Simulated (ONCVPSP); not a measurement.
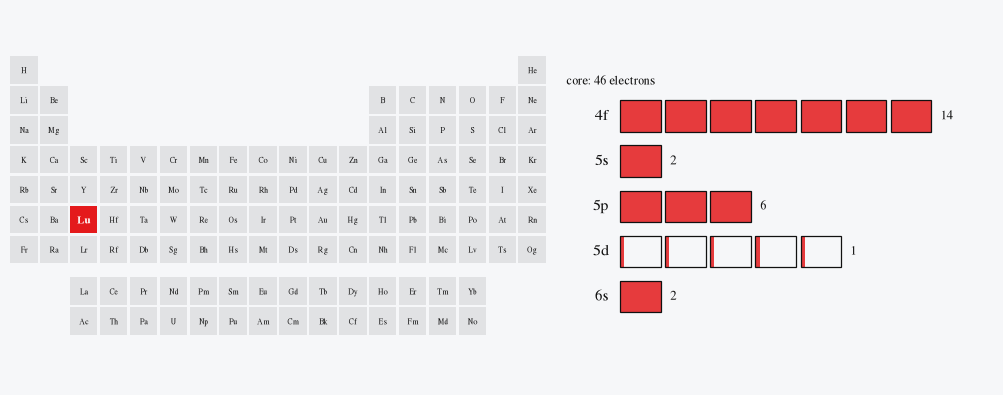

Left, the place of lutetium in the periodic table; right, the valence shells of the reference configuration: a box for each of the 2l + 1 orbitals, shaded by the share of the shell that is filled, with the electron count at the right.

# Run report: Lu, pseudopotential generation (part 1 of 2)

System: lutetium (Lu, Z = 71), core [Kr] 4d10, reference valence 4f14 5s2 5p6 5d1 6s2, valence charge 25.
Method: ONCV potential, LDA (Perdew-Wang 92), fully relativistic, made with ONCVPSP 4.0.1.

Input file:
```
# ATOM AND REFERENCE CONFIGURATION
# atsym  z   nc   nv     iexc    psfile
  Lu 71.00    9    5  -001012      upf
#
#   n    l    f
    1    0    2.00
    2    0    2.00
    2    1    6.00
    3    0    2.00
    3    1    6.00
    3    2   10.00
    4    0    2.00
    4    1    6.00
    4    2   10.00
    4    3   14.00
    5    0    2.00
    5    1    6.00
    5    2    1.00
    6    0    2.00
#
# PSEUDOPOTENTIAL AND OPTIMIZATION
# lmax
    3
#
#   l,   rc,      ep,       ncon, nbas, qcut
    0    2.10    0.00    5    8    5.70
    1    1.40    0.00    4    7    5.60
    2    3.30    0.00    3    7    5.40
    3    1.05    0.00    3    7   13.90
#
# LOCAL POTENTIAL
# lloc, lpopt,  rc(5),   dvloc0
    4    5    0.85    2.00
#
# VANDERBILT-KLEINMAN-BYLANDER PROJECTORs
# l, nproj, debl
    0    2    2.10
    1    1    1.60
    2    2    0.40
    3    3    3.20
#
# MODEL CORE CHARGE
# icmod, fcfact, rcfact
    2    0.40    1.10
#
# LOG DERIVATIVE ANALYSIS
# epsh1, epsh2, depsh
   -4.00    5.00    0.02
#
# OUTPUT GRID
# rlmax, drl
    6.00    0.01
#
# TEST CONFIGURATIONS
# ncnf
    4
# nvcnf
#   n    l    f
    5
    4    3   14.00
    5    0    2.00
    5    1    6.00
    5    2    1.00
    6    0    1.00
#
    5
    4    3   14.00
    5    0    2.00
    5    1    6.00
    5    2    1.00
    6    0    0.00
#
    5
    4    3   14.00
    5    0    2.00
    5    1    6.00
    5    2    0.00
    6    0    0.00
#
    6
    4    3   14.00
    5    0    2.00
    5    1    6.00
    5    2    0.00
    6    0    2.00
    6    1    1.00
#
```

Hardware: 1 CPU thread, shared host.

Launched with:
```bash
oncvpspr.x < Lu.dat > Lu.out
```

Output (extracts):
```
ONCVPSP  (Optimized Norm-Conservinng Vanderbilt PSeudopotential)
relativistic version 4.0.1

#   n    l    f        energy (Ha)
    1    0    2.00    -2.3192353D+03
    2    0    2.00    -3.9458597D+02
    2    1    6.00    -3.3569493D+02    -3.7672045D+02
    3    0    2.00    -8.9397052D+01
    3    1    6.00    -7.2734402D+01    -8.1482255D+01
    3    2   10.00    -5.7350252D+01    -5.9261682D+01
    4    0    2.00    -1.7771878D+01
    4    1    6.00    -1.2552208D+01    -1.4550876D+01
    4    2   10.00    -6.8841331D+00    -7.2490104D+00
    4    3   14.00    -3.3463089D-01    -3.9070534D-01
    5    0    2.00    -2.2439254D+00
    5    1    6.00    -1.0959114D+00    -1.3510462D+00
    5    2    1.00    -6.5978341D-02    -7.7945973D-02
    6    0    2.00    -1.7645851D-01

Reference configufation results
  iterations    35
  all-electron total energy (Ha)   -1.45722390D+04

Begin loop to  construct optimized pseudo wave functions
and semi-local pseudopoentials for all angular momenta

Calculating optimized projector #   1

 for l=   0

    Fraction of norm inside rc  0.976698
    Optimizing pswf for qcut=   5.70 a_B^-1,  ecut=  16.23 Ha
    Residual kinetic energy error=  7.72D-05 Ha

    Energy error per electron        Cutoff
         Ha          eV             Ha
         0.01000     0.27211        9.19
         0.00100     0.02721       12.93
         0.00010     0.00272       16.41
         0.00001     0.00027       36.17

Calculating optimized projector #   2

 for l=   0

    Fraction of norm inside rc  0.088000
    Optimizing pswf for qcut=   5.70 a_B^-1,  ecut=  16.23 Ha
    Residual kinetic energy error=  5.19D-05 Ha

    Energy error per electron        Cutoff
         Ha          eV             Ha
         0.01000     0.27211        4.05
         0.00100     0.02721       11.79
         0.00010     0.00272       15.33
         0.00001     0.00027       29.18

Calculating optimized projector #   1

 for l=   1

    Fraction of norm inside rc  0.528999
    Optimizing pswf for qcut=   5.61 a_B^-1,  ecut=  15.71 Ha
    Residual kinetic energy error=  8.03D-03 Ha

    Energy error per electron        Cutoff
         Ha          eV             Ha
         0.01000     0.27211       14.74
         0.00100     0.02721       58.96
         0.00010     0.00272       74.43
         0.00001     0.00027       99.25

Calculating optimized projector #   1

 for l=   1

    Fraction of norm inside rc  0.625272
    Optimizing pswf for qcut=   5.61 a_B^-1,  ecut=  15.71 Ha
    Residual kinetic energy error=  7.87D-03 Ha

    Energy error per electron        Cutoff
         Ha          eV             Ha
         0.01000     0.27211       14.10
         0.00100     0.02721       61.31
         0.00010     0.00272       75.86
         0.00001     0.00027      103.66

   Wellstate for l =  2  n =  6 kap= -3
     eigenvalue =   0.3340
     asymptotic potential =   0.8340
     half-point radius =  6.1315

Calculating optimized projector #   1

 for l=   2

    Fraction of norm inside rc  0.677261
    Optimizing pswf for qcut=   5.40 a_B^-1,  ecut=  14.58 Ha
    Residual kinetic energy error=  2.96D-09 Ha

    Energy error per electron        Cutoff
         Ha          eV             Ha
         0.01000     0.27211        5.91
         0.00100     0.02721        8.01
         0.00010     0.00272        9.71
         0.00001     0.00027       11.05

Calculating optimized projector #   2

 for l=   2

    Fraction of norm inside rc  0.241115
    Optimizing pswf for qcut=   5.40 a_B^-1,  ecut=  14.58 Ha
    Residual kinetic energy error=  9.29D-09 Ha

    Energy error per electron        Cutoff
         Ha          eV             Ha
         0.01000     0.27211        6.24
         0.00100     0.02721        8.34
         0.00010     0.00272       10.16
         0.00001     0.00027       11.50

   Wellstate for l =  2  n =  6 kap=  2
     eigenvalue =   0.3221

Calculating optimized projector #   1

 for l=   2

    Fraction of norm inside rc  0.717895
    Optimizing pswf for qcut=   5.40 a_B^-1,  ecut=  14.58 Ha
    Residual kinetic energy error=  3.89D-09 Ha

    Energy error per electron        Cutoff
         Ha          eV             Ha
         0.01000     0.27211        6.19
         0.00100     0.02721        8.19
         0.00010     0.00272        9.92
         0.00001     0.00027       11.21

Calculating optimized projector #   2

 for l=   2

    Fraction of norm inside rc  0.233706
    Optimizing pswf for qcut=   5.40 a_B^-1,  ecut=  14.58 Ha
    Residual kinetic energy error=  1.17D-08 Ha

    Energy error per electron        Cutoff
         Ha          eV             Ha
         0.01000     0.27211        6.35
         0.00100     0.02721        8.45
         0.00010     0.00272       10.25
         0.00001     0.00027       11.61

   Wellstate for l =  3  n =  6 kap= -4
     eigenvalue =   2.8654
     asymptotic potential =   3.3654
     half-point radius =  3.0531

   Wellstate for l =  3  n =  7 kap= -4
     eigenvalue =   6.0654
     asymptotic potential =   6.5654
     half-point radius =  2.7254

Calculating optimized projector #   1

 for l=   3

    Fraction of norm inside rc  0.829652
    Optimizing pswf for qcut=  13.91 a_B^-1,  ecut=  96.72 Ha
    Residual kinetic energy error=  5.86D-04 Ha

    Energy error per electron        Cutoff
         Ha          eV             Ha
         0.01000     0.27211       83.43
         0.00100     0.02721       93.92
         0.00010     0.00272      226.23

Calculating optimized projector #   2

 for l=   3

    Fraction of norm inside rc  0.045838
    Optimizing pswf for qcut=  13.91 a_B^-1,  ecut=  96.72 Ha
    Residual kinetic energy error=  4.83D-04 Ha

    Energy error per electron        Cutoff
         Ha          eV             Ha
         0.01000     0.27211       79.49
         0.00100     0.02721       92.56
         0.00010     0.00272      164.40
         0.00001     0.00027      269.67

Calculating optimized projector #   3

 for l=   3

    Fraction of norm inside rc  0.058197
    Optimizing pswf for qcut=  13.91 a_B^-1,  ecut=  96.72 Ha
    Residual kinetic energy error=  2.02D-03 Ha

    Energy error per electron        Cutoff
         Ha          eV             Ha
         0.01000     0.27211       87.29
         0.00100     0.02721      101.79
         0.00010     0.00272      185.64
         0.00001     0.00027      361.25

   Wellstate for l =  3  n =  6 kap=  3
     eigenvalue =   2.8093

   Wellstate for l =  3  n =  7 kap=  3
     eigenvalue =   6.0599

Calculating optimized projector #   1

 for l=   3

    Fraction of norm inside rc  0.840521
    Optimizing pswf for qcut=  13.91 a_B^-1,  ecut=  96.72 Ha
    Residual kinetic energy error=  6.08D-04 Ha

    Energy error per electron        Cutoff
         Ha          eV             Ha
         0.01000     0.27211       83.67
         0.00100     0.02721       94.20
         0.00010     0.00272      228.81

Calculating optimized projector #   2

 for l=   3

    Fraction of norm inside rc  0.045515
    Optimizing pswf for qcut=  13.91 a_B^-1,  ecut=  96.72 Ha
    Residual kinetic energy error=  5.08D-04 Ha

    Energy error per electron        Cutoff
         Ha          eV             Ha
         0.01000     0.27211       79.71
         0.00100     0.02721       92.82
         0.00010     0.00272      167.50
         0.00001     0.00027      273.93

Calculating optimized projector #   3

 for l=   3

    Fraction of norm inside rc  0.058997
    Optimizing pswf for qcut=  13.91 a_B^-1,  ecut=  96.72 Ha
    Residual kinetic energy error=  2.12D-03 Ha

    Energy error per electron        Cutoff
         Ha          eV             Ha
         0.01000     0.27211       87.54
         0.00100     0.02721      102.14
         0.00010     0.00272      187.37
         0.00001     0.00027      387.59

Construct Vanderbilt / Kleinmman-Bylander projectors

B matrix Hermiticity error, ll=  0  kap= -1
   1   2    2.1302D-04

  Orthonormal projector coefficients  1.8909E+01  1.6052E+00

B matrix Hermiticity error, ll=  2  kap= -3
   1   2    2.1964D-05

  Orthonormal projector coefficients  6.5777E+00 -5.4193E-01

B matrix Hermiticity error, ll=  2  kap=  2
   1   2    2.3204D-05

  Orthonormal projector coefficients  7.0193E+00 -5.2592E-01

B matrix Hermiticity error, ll=  3  kap= -4
   1   2   -7.3337D-04
   1   3    1.2331D-03
   2   3    2.3838D-04

  Orthonormal projector coefficients -3.7149E+01 -1.8082E+01 -6.7951E+00

B matrix Hermiticity error, ll=  3  kap=  3
   1   2   -7.5006D-04
   1   3    1.2596D-03
   2   3    2.3910D-04

  Orthonormal projector coefficients -3.7285E+01 -1.8237E+01 -6.8950E+00

 Orthonormal scalar projector coefficients, l =  1
  1.0522E+01  1.9904E-02

 Orthonormal spin-orbit projector coefficients, l =  1
 -7.6339E-01  5.4868E-01

 Orthonormal scalar projector coefficients, l =  2
  6.7522E+00 -5.3363E-01  2.6662E-04 -1.6118E-05

 Orthonormal spin-orbit projector coefficients, l =  2
 -2.2507E-01  3.3962E-02  8.1718E-03 -1.1017E-04

 Orthonormal scalar projector coefficients, l =  3
 -3.7207E+01 -1.8148E+01 -6.8379E+00 -5.2323E-05 -1.8028E-06 -3.7125E-07

 Orthonormal spin-orbit projector coefficients, l =  3
  5.2973E-02  4.2821E-02  2.8160E-02 -1.1918E-02 -2.5866E-04 -3.0414E-05

Model core correction analysis
  based on d2Exc/dn_idn_j

d2excae - all-electron derivatives

   -1.814582D-02   -9.425089D-03   -6.983996D-03   -1.943228D-03
   -8.692848D-04
   -9.425042D-03   -1.891811D-02   -1.655998D-02   -5.361424D-03
   -1.402716D-03
   -6.983961D-03   -1.655998D-02   -1.665298D-02   -7.787867D-03
   -2.680672D-03
   -1.943206D-03   -5.361421D-03   -7.787805D-03   -1.336618D-02
   -1.422634D-02
   -8.692497D-04   -1.402694D-03   -2.680501D-03   -1.422361D-02
   -2.063633D-02

d2excps - pseudofunction derivatives with no core correction

   -3.850685D-02   -1.977326D-02   -1.181755D-02   -2.469615D-03
   -1.671085D-03
   -1.977331D-02   -2.363332D-02   -2.105323D-02   -6.698759D-03
   -1.837854D-03
   -1.181749D-02   -2.105312D-02   -2.297144D-02   -1.050030D-02
   -3.384219D-03
   -2.469557D-03   -6.698713D-03   -1.050016D-02   -1.712851D-02
   -1.685782D-02
   -1.671036D-03   -1.837827D-03   -3.383901D-03   -1.685375D-02
   -2.367955D-02

rms 2nd derivative error    5.785364E-03

amplitude prefactor, scale prefactor
    3.4523    1.4409

d2excps - pseudofunction derivatives with core correction

   -2.630326D-02   -1.499582D-02   -9.977878D-03   -2.323952D-03
   -1.292592D-03
   -1.499576D-02   -2.039694D-02   -1.974831D-02   -6.563900D-03
   -1.595559D-03
   -9.977769D-03   -1.974817D-02   -2.217445D-02   -1.040468D-02
   -3.300976D-03
   -2.323890D-03   -6.563848D-03   -1.040454D-02   -1.711502D-02
   -1.684992D-02
   -1.292529D-03   -1.595506D-03   -3.300656D-03   -1.684585D-02
   -2.366042D-02

rms 2nd derivative error    3.191091E-03

Pseudoatom total energy -264.151791

Diagnostic tests using Vanderbilt-Kleinman-Bylander pseudopotentials
  relativistic with J = L +/- 1/2 projectors

   l  kap   rcore       rmatch      e in        delta e    norm test   slope test

   0  -1   2.1098667   2.1739268  -2.2439254   0.0000026   1.0002012   1.0001878
   0  -1   2.1098667   2.1739268  -0.1764585   0.0000013   1.0000226   1.0000173

   1  -2   1.4047283   1.4473789  -1.0959114  -0.0000206   0.9999849   1.0000286
   1   1   1.4047283   1.4473789  -1.3510462  -0.0000027   0.9999996   1.0000017

   2  -3   3.3044833   3.4048146  -0.0659783  -0.0000007   1.0000294   1.0000305
   2   2   3.3044833   3.4048146  -0.0779460  -0.0000002   1.0000343   1.0000266
   2  -3   3.3044833   3.4048146   0.3340217   0.0000002   1.0000958   1.0000958
   2   2   3.3044833   3.4048146   0.3247222   0.0000002   1.0000968   1.0000968

   3  -4   1.0541180   1.0861234  -0.3346309  -0.0003904   1.0002336   1.0000725
   3   3   1.0541180   1.0861234  -0.3907053  -0.0003308   1.0002833   0.9999672
   3  -4   1.0541180   1.0861234   2.8653691  -0.0001437   1.0008695   1.0008695
   3   3   1.0541180   1.0861234   2.8598983  -0.0001322   1.0008641   1.0008641
   3  -4   1.0541180   1.0861234   6.0653691  -0.0005234   1.0007335   1.0007335
   3   3   1.0541180   1.0861234   6.0595468  -0.0004884   1.0007302   1.0007302

Diagnostic tests using Vanderbilt-Kleinman-Bylander pseudopotentials
  relativistic with scalar and spin-orbit non-local projectors

   l  kap   rcore       rmatch      e in        delta e    norm test   slope test

   0  -1   2.1098667   2.1739268  -2.2439254   0.0000026   1.0002012   1.0001878
   0  -1   2.1098667   2.1739268  -0.1764585   0.0000013   1.0000226   1.0000173

   1  -2   1.4047283   1.4473789  -1.0959114  -0.0000206   0.9999849   1.0000286
   1   1   1.4047283   1.4473789  -1.3510462  -0.0000027   0.9999996   1.0000017

   2  -3   3.3044833   3.4048146  -0.0659783  -0.0000440   1.0001447   0.9996644
   2   2   3.3044833   3.4048146  -0.0779460  -0.0000821   1.0001805   0.9994361
   2  -3   3.3044833   3.4048146   0.3340217  -0.0001757   1.0001276   1.0001276
   2   2   3.3044833   3.4048146   0.3247222  -0.0001839   1.0000669   1.0000669

   3  -4   1.0541180   1.0861234  -0.3346309  -0.0003787   1.0002351   1.0000809
   3   3   1.0541180   1.0861234  -0.3907053  -0.0003447   1.0002815   0.9999577
   3  -4   1.0541180   1.0861234   2.8653691  -0.0001436   1.0008692   1.0008692
   3   3   1.0541180   1.0861234   2.8598983  -0.0001323   1.0008646   1.0008646
   3  -4   1.0541180   1.0861234   6.0653691  -0.0005163   1.0007324   1.0007324
   3   3   1.0541180   1.0861234   6.0595468  -0.0004974   1.0007316   1.0007316

Ghost test for J = L + 1/2

 Testing for bound ghosts
   n   l    E NL Schr. Eq   E Basis Diag.   E Cutoff

       0                       -5.954512     59.57  WARNING - GHOST(-)
   1   0       -2.243923       -2.243915     59.57
   2   0       -0.176457       -0.153724     59.57

   2   1       -1.095932       -1.094367     78.16

   3   2       -0.065979       -0.065178     23.64

   4   3       -0.335021       -0.331163    350.13

 Testing for highly-localized positive-energy ghosts
       l    <radius>/rc     E Basis Diag.   E Cutoff

       1        0.317495       -1.038865     78.16  WARNING - GHOST(+)

       2        0.472800        4.805137     23.64  WARNING - GHOST(+)

Ghost test for J = L - 1/2

 Testing for bound ghosts
   n   l    E NL Schr. Eq   E Basis Diag.   E Cutoff

       0                       -5.954512     59.57  WARNING - GHOST(-)
   1   0       -2.243923       -2.243915     59.57
   2   0       -0.176457       -0.153724     59.57

   2   1       -1.351049       -1.350383     78.16

   3   2       -0.077946       -0.077380     23.64

   4   3       -0.391036       -0.387777    350.13

 Testing for highly-localized positive-energy ghosts
       l    <radius>/rc     E Basis Diag.   E Cutoff

       1        0.538888       -0.038959     78.16  WARNING - GHOST(+)

       2        0.349640        5.295809     23.64  WARNING - GHOST(+)

Test configuration 0

   n   l kap    f        eae           eps        diff
   1   0  -1  2.0000-2319.23534443
   2   0  -1  2.0000 -394.58597218
   2   1  -2  4.0000 -335.69493206
   2   1   1  2.0000 -376.72045216
   3   0  -1  2.0000  -89.39705165
   3   1  -2  4.0000  -72.73440242
   3   1   1  2.0000  -81.48225543
   3   2  -3  6.0000  -57.35025246
   3   2   2  4.0000  -59.26168212
   4   0  -1  2.0000  -17.77187755
   4   1  -2  4.0000  -12.55220773
   4   1   1  2.0000  -14.55087571
   4   2  -3  6.0000   -6.88413312
   4   2   2  4.0000   -7.24901040
   4   3  -4  8.0000   -0.33463089   -0.33502127   -3.90E-04
   4   3   3  6.0000   -0.39070534   -0.39103612   -3.31E-04
   5   0  -1  2.0000   -2.24392542   -2.24392280    2.62E-06
   5   1  -2  4.0000   -1.09591135   -1.09593197   -2.06E-05
   5   1   1  2.0000   -1.35104615   -1.35104881   -2.66E-06
   5   2  -3  0.6000   -0.06597834   -0.06597899   -6.52E-07
   5   2   2  0.4000   -0.07794597   -0.07794616   -1.91E-07
   6   0  -1  2.0000   -0.17645851   -0.17645719    1.32E-06

    Total energies and differences
      AE_ref= -1.45722390E+04  AE_tst= -1.45722390E+04  dif=  0.00E+00
      PS_ref= -2.64151791E+02  PS_tst= -2.64151791E+02  dif= -7.11E-10
      PSP excitation error=  7.11E-10

Test configuration 1

psatom_r: WARNING lschvkbb convergence error n,l,kap,iter=   2   1  -2


ea(ii),et,emin,emax -1.128299E+00 -1.241129E+00 -1.241129E+00 -1.241129E+00

psatom_r: WARNING lschvkbb convergence error n,l,kap,iter=   4   3  -4


ea(ii),et,emin,emax -3.437190E-01 -3.093471E-01 -3.093471E-01 -3.093471E-01

psatom_r: WARNING lschvkbb convergence error n,l,kap,iter=   1   0  -1


ea(ii),et,emin,emax -2.263500E+00 -2.489850E+00 -2.489850E+00 -2.489850E+00

psatom_r: WARNING lschvkbb convergence error n,l,kap,iter=   2   1  -2


ea(ii),et,emin,emax -1.128299E+00 -1.241129E+00 -1.241129E+00 -1.241129E+00

psatom_r: WARNING lschvkbb convergence error n,l,kap,iter=   3   2  -3


ea(ii),et,emin,emax -9.438481E-02 -8.494633E-02 -8.494633E-02 -8.494633E-02

psatom_r: WARNING lschvkbb convergence error n,l,kap,iter=   2   0  -1


ea(ii),et,emin,emax -2.034072E-01 -2.237479E-01 -2.237479E-01 -2.237479E-01
run_config_r: WARNING for fully non-local PS atom,
 WARNING no output for configuration 2

Test configuration 2

psatom_r: WARNING lschvkbb convergence error n,l,kap,iter=   3   2  -3


ea(ii),et,emin,emax -7.795040E-02 -8.574544E-02 -8.574544E-02 -8.574544E-02

psatom_r: WARNING lschvkbb convergence error n,l,kap,iter=   4   3  -4


ea(ii),et,emin,emax -3.588295E-01 -3.229466E-01 -3.229466E-01 -3.229466E-01

psatom_r: WARNING lschvkbb convergence error n,l,kap,iter=   1   0  -1


ea(ii),et,emin,emax -2.267179E+00 -2.040461E+00 -2.040461E+00 -2.040461E+00

psatom_r: WARNING lschvkbb convergence error n,l,kap,iter=   2   1  -2


ea(ii),et,emin,emax -1.118740E+00 -1.230614E+00 -1.230614E+00 -1.230614E+00

psatom_r: WARNING lschvkbb convergence error n,l,kap,iter=   3   2  -3


ea(ii),et,emin,emax -7.795040E-02 -7.015536E-02 -7.015536E-02 -7.015536E-02

psatom_r: WARNING lschvkbb convergence error n,l,kap,iter=   2   0  -1


ea(ii),et,emin,emax -1.946391E-01 -1.751752E-01 -1.751752E-01 -1.751752E-01
run_config_r: WARNING for fully non-local PS atom,
 WARNING no output for configuration 3

Test configuration 3

psatom_r: WARNING lschvkbb convergence error n,l,kap,iter=   3   2  -3


ea(ii),et,emin,emax -6.597899E-02 -7.257689E-02 -7.257689E-02 -7.257689E-02

psatom_r: WARNING lschvkbb convergence error n,l,kap,iter=   4   3  -4


ea(ii),et,emin,emax -3.458812E-01 -3.112930E-01 -3.112930E-01 -3.112930E-01

psatom_r: WARNING lschvkbb convergence error n,l,kap,iter=   1   0  -1


ea(ii),et,emin,emax -2.254497E+00 -2.029048E+00 -2.029048E+00 -2.029048E+00

psatom_r: WARNING lschvkbb convergence error n,l,kap,iter=   2   1  -2


ea(ii),et,emin,emax -1.106160E+00 -1.216775E+00 -1.216775E+00 -1.216775E+00

psatom_r: WARNING lschvkbb convergence error n,l,kap,iter=   3   2  -3


ea(ii),et,emin,emax -6.597899E-02 -5.938109E-02 -5.938109E-02 -5.938109E-02

psatom_r: WARNING lschvkbb convergence error n,l,kap,iter=   2   0  -1


ea(ii),et,emin,emax -1.837170E-01 -1.653453E-01 -1.653453E-01 -1.653453E-01
run_config_r: WARNING for fully non-local PS atom,
 WARNING no output for configuration 4

Test configuration 4

psatom_r: WARNING lschvkbb convergence error n,l,kap,iter=   4   3  -4


ea(ii),et,emin,emax -3.847321E-01 -3.462589E-01 -3.462589E-01 -3.462589E-01

psatom_r: WARNING lschvkbb convergence error n,l,kap,iter=   2   1  -2


ea(ii),et,emin,emax -1.136454E+00 -1.250100E+00 -1.250100E+00 -1.250100E+00

psatom_r: WARNING lschvkbb convergence error n,l,kap,iter=   4   3  -4


ea(ii),et,emin,emax -3.847321E-01 -3.462589E-01 -3.462589E-01 -3.462589E-01

psatom_r: WARNING lschvkbb convergence error n,l,kap,iter=   1   0  -1


ea(ii),et,emin,emax -2.263538E+00 -2.489891E+00 -2.489891E+00 -2.489891E+00

psatom_r: WARNING lschvkbb convergence error n,l,kap,iter=   2   1  -2


ea(ii),et,emin,emax -1.136454E+00 -1.250100E+00 -1.250100E+00 -1.250100E+00

psatom_r: WARNING lschvkbb convergence error n,l,kap,iter=   3   2  -3


ea(ii),et,emin,emax -9.748923E-02 -8.774031E-02 -8.774031E-02 -8.774031E-02

psatom_r: WARNING lschvkbb convergence error n,l,kap,iter=   2   0  -1


ea(ii),et,emin,emax -2.051251E-01 -2.256376E-01 -2.256376E-01 -2.256376E-01
run_config_r: WARNING for fully non-local PS atom,
 WARNING no output for configuration 5
```

(Continued in part 2.) Outcome of the run: generated, with a ghost state.

Timing: the ONCVPSP run behind this took 11 s of wall time on one thread (processor not recorded).
